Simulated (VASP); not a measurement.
## How uniaxial stress along [111] changes GaAs (F-43m)

Strain engineering needs slopes: what does uniaxial stress along [111] do to the lattice and the band edges of GaAs?

Main program and level: VASP 6.6.1; LDA; plane waves and PAW (Ga_d, As), in the first sound run; inputs show where later runs differ.

## (1) The starting structure

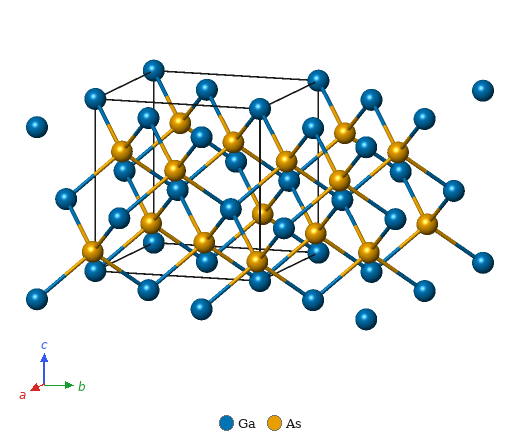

The cell as given, slightly off an axis (gallium blue, arsenic orange). 2×2×1 cells are drawn. This picture shows the conventional cell, with its axes. Bonds to atoms that aren't drawn are left out. Some periodic images of atoms are drawn too.

Coordinates:

```
Ga As
1.0
     0.00000    2.82650    2.82650
     2.82650    0.00000    2.82650
     2.82650    2.82650    0.00000
Ga As
1 1
Direct
  0.00000 0.00000 0.00000
  0.25000 0.25000 0.25000
```

## (2) Relax the crystal, LDA

The series starts from the cell that this level prefers, so that zero strain is near zero stress.

This step took 2 runs in a row; the last is shown.

Level: LDA; plane waves and PAW (Ga_d, As).

Input file INCAR:

```
SYSTEM = GaAs
PREC = Accurate
ENCUT = 450
EDIFF = 1E-07
NELM = 120
ISMEAR = 0
SIGMA = 0.02
LREAL = .FALSE.
ALGO = Normal
GGA = CA
NBANDS = 15
LORBIT = 11
LWAVE = .FALSE.
LCHARG = .FALSE.
KPAR = 8
IBRION = 2
NSW = 40
ISIF = 3
EDIFFG = -0.005
POTIM = 0.4
```

Input file POSCAR:

```
GaAs
1.0
    0.0000000000      2.8045104128      2.8045104128
    2.8045104128      0.0000000000      2.8045104128
    2.8045104128      2.8045104128      0.0000000000
Ga As
1 1
Direct
    0.0000000000      0.0000000000      0.0000000000
    0.2500000000      0.2500000000      0.2500000000
```

Input file KPOINTS:

```
Automatic mesh
0
Gamma
9 9 9
0 0 0
```

Potentials, in the order of the species: Ga_d and As (LDA family, release 64).

Started as:

```bash
$ mpirun -np 8 vasp_std
```

The log of the run:

```text
[banner, memory and clock lines left out]
running    8 mpi-ranks, on    1 nodes
[...]
|                                                                             |
|           W    W    AA    RRRRR   N    N  II  N    N   GGGG   !!!           |
|           W    W   A  A   R    R  NN   N  II  NN   N  G    G  !!!           |
|           W    W  A    A  R    R  N N  N  II  N N  N  G       !!!           |
|           W WW W  AAAAAA  RRRRR   N  N N  II  N  N N  G  GGG   !            |
|           WW  WW  A    A  R   R   N   NN  II  N   NN  G    G                |
|           W    W  A    A  R    R  N    N  II  N    N   GGGG   !!!           |
|                                                                             |
|     For optimal performance we recommend to set                             |
|       NCORE = 2 up to number-of-cores-per-socket                            |
|     NCORE specifies how many cores store one orbital (NPAR=cpu/NCORE).      |
|     This setting can greatly improve the performance of VASP for DFT.       |
[...]
|     Unfortunately you need to use the default for GW and RPA                |
|     calculations (for HF NCORE is supported but not extensively tested      |
|     yet).                                                                   |
|                                                                             |

 LDA part: xc-table for (Slater(with rela. corr.)+CA(PZ))
 , standard interpolation
 POSCAR, INCAR and KPOINTS ok, starting setup
[...]
entering main loop
       N       E                     dE             d eps       ncg     rms          rms(c)
DAV:   1     0.761070724931E+02    0.76107E+02   -0.84383E+03  1082   0.154E+03
DAV:   2    -0.376930620996E+01   -0.79876E+02   -0.76840E+02  1190   0.295E+02
DAV:   3    -0.977836291855E+01   -0.60091E+01   -0.59869E+01  1260   0.662E+01
DAV:   4    -0.987247978716E+01   -0.94117E-01   -0.94097E-01  1279   0.920E+00
[...]
DAV:  11    -0.963942028533E+01   -0.48186E-05   -0.65580E-06  1218   0.396E-02    0.241E-03
DAV:  12    -0.963942017734E+01    0.10799E-06   -0.45002E-07  1295   0.954E-03    0.191E-03
DAV:  13    -0.963942017815E+01   -0.80763E-09   -0.67322E-08   875   0.215E-03
   1 F= -.96394202E+01 E0= -.96394202E+01  d E =-.963942E+01
[...]
reached required accuracy - stopping structural energy minimisation
```

Elapsed: 2.8 s, on 8 MPI ranks of AMD EPYC 9R45, shared host; peak memory 1 GiB.

The logs omit lines about the potential files and the build; timing stands in the text.

OUTCAR, selected parts (step 2):

```text
  Total       -0.0019191     -0.0019191     -0.0019191     -0.0000000     -0.0000000      0.0000000
  in kB       -0.0696965     -0.0696965     -0.0696965     -0.0000000     -0.0000000      0.0000000
  external PRESSURE =      -0.0696965 kB  Pullay stress =       0.0000000 kB

 POSITION                                       TOTAL-FORCE (eV/Angst)
 -----------------------------------------------------------------------------------
      0.00000      0.00000      0.00000        -0.000000      0.000000      0.000000
      1.40226      1.40226      1.40226         0.000000     -0.000000     -0.000000
 -----------------------------------------------------------------------------------
    total drift:                                0.000001      0.000001      0.000001

  FREE ENERGIE OF THE ION-ELECTRON SYSTEM (eV)
  ---------------------------------------------------
  free  energy   TOTEN  =        -9.6394201781 eV

  energy  without entropy=       -9.6394201781  energy(sigma->0) =       -9.63942018

 reached required accuracy - stopping structural energy minimisation

[... 3 further parts left out ...]
[key lines of the parts left out:]
E-fermi :   4.1426
```

Numbers from this step:

| Property | Result |
| --- | --- |
| energy(sigma→0) of the program | -9.6394 eV |
| stress, compression positive | -0.01 along [111], -0.01 across it (mean), GPa |
| volume | 44.117 Å³ |
| ionic steps | 1 |

## (3) Strain across the axis, LDA

One member in full: the axis is strained by -0.5 %, and the two directions across it are strained alike until their mean stress is under 0.012 GPa or five steps are spent.

Level: LDA; plane waves and PAW (Ga_d, As); cell typed or built by script.

INCAR, as its differences from that of step 2:

```diff
@@ -14,7 +14,7 @@
 LCHARG = .FALSE.
-KPAR = 8
-IBRION = 2
-NSW = 40
-ISIF = 3
-EDIFFG = -0.005
-POTIM = 0.4
+KPAR = 2
+IBRION = 1
+NSW = 25
+ISIF = 2
+EDIFFG = -0.004
+POTIM = 0.3
```

Input file POSCAR:

```
GaAs
1.0
   -0.0110310740      2.7960033980      2.7960033980
    2.7960033980     -0.0110310740      2.7960033980
    2.7960033980      2.7960033980     -0.0110310740
Ga As
1 1
Direct
    0.0000000000      0.0000000000      0.0000000000
    0.2500000000      0.2500000000      0.2500000000
```

KPOINTS is that of step 2.

Started as:

```bash
$ mpirun -np 2 vasp_std
```

The log of the run:

```text
[banner, memory and clock lines left out]
running    2 mpi-ranks, on    1 nodes
[...]
LDA part: xc-table for (Slater(with rela. corr.)+CA(PZ))
 , standard interpolation
 POSCAR, INCAR and KPOINTS ok, starting setup
[...]
entering main loop
       N       E                     dE             d eps       ncg     rms          rms(c)
DAV:   1     0.764952310692E+02    0.76495E+02   -0.84088E+03  2636   0.152E+03
DAV:   2    -0.386899498222E+01   -0.80364E+02   -0.76768E+02  2837   0.297E+02
DAV:   3    -0.978454920269E+01   -0.59156E+01   -0.58938E+01  3089   0.661E+01
DAV:   4    -0.987298240265E+01   -0.88433E-01   -0.88418E-01  3036   0.896E+00
[...]
DAV:  11    -0.963871535247E+01   -0.48076E-05   -0.65996E-06  2914   0.398E-02    0.244E-03
DAV:  12    -0.963871524252E+01    0.10995E-06   -0.45964E-07  3215   0.965E-03    0.194E-03
DAV:  13    -0.963871524259E+01   -0.72305E-10   -0.67391E-08  2017   0.217E-03
   1 F= -.96387152E+01 E0= -.96387152E+01  d E =-.963872E+01
 BRION: g(F)=  0.171E-03 g(S)=  0.000E+00
[...]
N       E                     dE             d eps       ncg     rms          rms(c)
DAV:   1    -0.963881807752E+01   -0.10284E-03   -0.10645E-02  2907   0.741E-01    0.936E-03
DAV:   2    -0.963883666495E+01   -0.18587E-04   -0.19418E-04  3032   0.122E-01    0.398E-03
DAV:   3    -0.963883672935E+01   -0.64402E-07   -0.38641E-06  3717   0.177E-02    0.208E-03
DAV:   4    -0.963883664147E+01    0.87885E-07   -0.14881E-07  2511   0.603E-03
   2 F= -.96388366E+01 E0= -.96388366E+01  d E =-.121399E-03
 BRION: g(F)=  0.309E-04 g(S)=  0.000E+00 retain N=  1 mean eig= 1.74
 eig:   1.741
[...]
N       E                     dE             d eps       ncg     rms          rms(c)
DAV:   1    -0.963885335836E+01   -0.16629E-04   -0.58505E-03  2872   0.550E-01    0.696E-03
DAV:   2    -0.963886358157E+01   -0.10223E-04   -0.10679E-04  3039   0.904E-02    0.294E-03
DAV:   3    -0.963886362474E+01   -0.43167E-07   -0.21219E-06  3725   0.131E-02    0.154E-03
DAV:   4    -0.963886357812E+01    0.46618E-07   -0.73921E-08  2325   0.449E-03
   3 F= -.96388636E+01 E0= -.96388636E+01  d E =-.269367E-04
 BRION: g(F)=  0.103E-08 g(S)=  0.000E+00 retain N=  1 mean eig= 1.75
 eig:   1.752
 reached required accuracy - stopping structural energy minimisation
```

Elapsed: 25 s, on 2 MPI ranks; peak memory 0.28 GiB; 38 s of CPU time.

OUTCAR, selected parts (step 3):

```text
  Total        0.0657636      0.0657636      0.0657636      0.0633550      0.0633550      0.0633550
  in kB        2.3960200      2.3960200      2.3960200      2.3082655      2.3082655      2.3082655
  external PRESSURE =       2.3960200 kB  Pullay stress =       0.0000000 kB

 POSITION                                       TOTAL-FORCE (eV/Angst)
 -----------------------------------------------------------------------------------
     -0.00158     -0.00158     -0.00158        -0.000077     -0.000077     -0.000077
      1.39682      1.39682      1.39682         0.000077      0.000077      0.000077
 -----------------------------------------------------------------------------------
    total drift:                                0.000087      0.000087      0.000087

  FREE ENERGIE OF THE ION-ELECTRON SYSTEM (eV)
  ---------------------------------------------------
  free  energy   TOTEN  =        -9.6388635781 eV

  energy  without entropy=       -9.6388635781  energy(sigma->0) =       -9.63886358

[... 1 part as in an earlier step ...]

[... 3 further parts left out ...]
[key lines of the parts left out:]
E-fermi :   4.1772
```

This run gave:

| Item | Value |
| --- | --- |
| energy(sigma→0) of the program | -9.6389 eV |
| stress, compression positive | 0.70 along [111], 0.01 across it (mean), GPa |
| ionic steps | 3 |

## (4) Band edges, TB-mBJ with spin-orbit coupling

Short lines in KPOINTS_OPT sample the zone centre along and across the axis, for masses, and the other valleys.

Level: TB-mBJ, spin-orbit coupling; plane waves and PAW (Ga_d, As); cell typed or built by script.

Input file INCAR:

```
SYSTEM = GaAs
PREC = Accurate
ENCUT = 450
EDIFF = 1E-06
NELM = 150
ISMEAR = 0
SIGMA = 0.02
LREAL = .FALSE.
ALGO = Normal
METAGGA = MBJ
LASPH = .TRUE.
LNONCOLLINEAR = .TRUE.
MAGMOM = 0 0 0 0 0 0
NBANDS = 28
GGA_COMPAT = .FALSE.
LSORBIT = .TRUE.
LWAVE = .FALSE.
LCHARG = .FALSE.
KPAR = 2
```

Input file POSCAR:

```
GaAs
1.0
   -0.0110310740      2.7960033980      2.7960033980
    2.7960033980     -0.0110310740      2.7960033980
    2.7960033980      2.7960033980     -0.0110310740
Ga As
1 1
Direct
    0.9997168848      0.9997168848      0.9997168848
    0.2502831152      0.2502831152      0.2502831152
```

Input file KPOINTS:

```
Automatic mesh
0
Gamma
7 7 7
0 0 0
```

Input file KPOINTS_OPT:

```
Line mode
6
Line-mode
Reciprocal
  0.00000000   0.00000000   0.00000000
  0.02564128   0.02564128   0.02564128

  0.00000000   0.00000000   0.00000000
 -0.01579512   0.01579512   0.00000000

  0.31000000   0.31000000   0.00000000
  0.50000000   0.50000000   0.00000000

  0.00000000   0.31000000   0.31000000
  0.00000000   0.50000000   0.50000000

  0.45000000   0.45000000   0.45000000
  0.50000000   0.50000000   0.50000000

  0.45000000   0.00000000   0.00000000
  0.50000000   0.00000000   0.00000000

  0.42500000   0.42500000   0.00000000
  0.42491222   0.44724989   0.02224989

  0.50000000   0.50000000   0.50000000
  0.48420488   0.51579512   0.50000000
```

Started as:

```bash
$ mpirun -np 2 vasp_ncl
```

The log of the run:

```text
[banner, memory and clock lines left out]
running    2 mpi-ranks, on    1 nodes
[...]
|                                                                             |
|               ----> ADVICE to this user running VASP <----                  |
|                                                                             |
|     You enforced a specific xc type in the INCAR file but a different       |
|     [... a line on the potential file left out ...]
|     I HOPE YOU KNOW WHAT YOU ARE DOING!                                     |
|                                                                             |

 LDA part: xc-table for (None), standard interpolation
 POSCAR, INCAR and KPOINTS ok, starting setup
[...]
entering main loop
       N       E                     dE             d eps       ncg     rms          rms(c)
DAV:   1     0.740457618047E+02    0.74046E+02   -0.77933E+03  5000   0.165E+03
DAV:   2    -0.346070064564E+02   -0.10865E+03   -0.10355E+03  5032   0.390E+02
DAV:   3    -0.478643417615E+02   -0.13257E+02   -0.13079E+02  5632   0.108E+02
DAV:   4    -0.482514867112E+02   -0.38714E+00   -0.38613E+00  5628   0.194E+01
[...]
DAV:  32    -0.464038793223E+02    0.14757E-05   -0.63225E-11  2436   0.954E-05    0.143E-05
DAV:  33    -0.464038775371E+02    0.17852E-05   -0.24547E-11  2440   0.539E-05    0.830E-06
DAV:  34    -0.464038773719E+02    0.16523E-06   -0.11246E-11  2416   0.423E-05
   1 F= -.46403877E+02 E0= -.46403877E+02  d E =-.151972E-16  mag=     0.0000    -0.0000     0.0000
 Start KPOINTS_OPT (optional k-point list driver)
k-point batch [1-48\48]
       N       E                     dE             ncg
DAV:   1     0.108509223558E+04   -0.17486E+05     2872
DAV:   2    -0.435330560969E+04   -0.54384E+04     2808
DAV:   3    -0.505278709693E+04   -0.69948E+03     3324
DAV:   4    -0.507452927751E+04   -0.21742E+02     3164
DAV:   5    -0.507495743799E+04   -0.42816E+00     3284
DAV:   6    -0.507497630251E+04   -0.18865E-01     3820
DAV:   7    -0.507497666557E+04   -0.36306E-03     3436
DAV:   8    -0.507497667022E+04   -0.46468E-05     2440
DAV:   9    -0.507497667053E+04   -0.30903E-06     2140
```

It took 5.5 min on 2 MPI ranks; peak memory 0.77 GiB.

(Part 1 of 2 ends here.)

[Lines on the potential files, build, host, timing and source positions are cut from VASP's logs without a mark.]

[Logs are printed without paths, hosts, clocks, repeated set-up lines and the standing remarks that a program may print on its own settings, such as how far it seeks lower states.]

[Hosts, paths, dates, database ids (printed as entryN), source tags and the programs' standing remarks are cut or masked in the printed files.]

[In band tables of VASP the shares of atoms and orbitals are scaled to a sum of 1 inside the atoms' spheres.]
